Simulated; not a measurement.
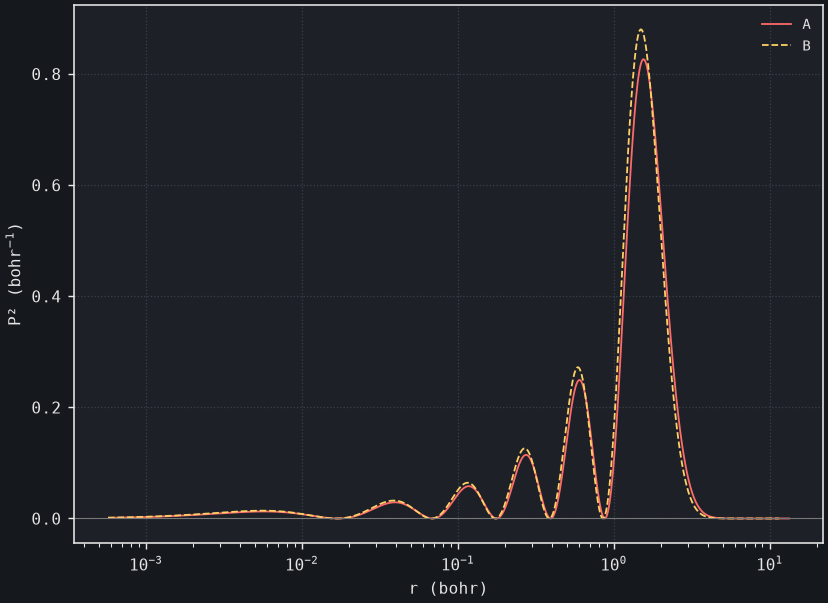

Two nuclei with the same 86 electrons, [Rn], were computed: Fr⁺; Ra²⁺. Level of theory: scalar-relativistic Kohn-Sham, LB94 model potential, spin-polarised, spherical densities, finite nucleus. Computed with the in-house radial solver.

The plot shows P² of the 6s down orbital in both runs (large components where relativistic).

Which curve belongs to which run?

Answer. A is Fr⁺ (⟨r⟩ = 1.73 bohr, eigenvalue −39.7 eV); B is Ra²⁺ (⟨r⟩ = 1.65 bohr, eigenvalue −53.8 eV). The larger nuclear charge pulls the orbital in.

Timing: of two timed runs behind this, the shorter took 13 s of wall time and the longer 15 s, on one thread (processor not recorded).
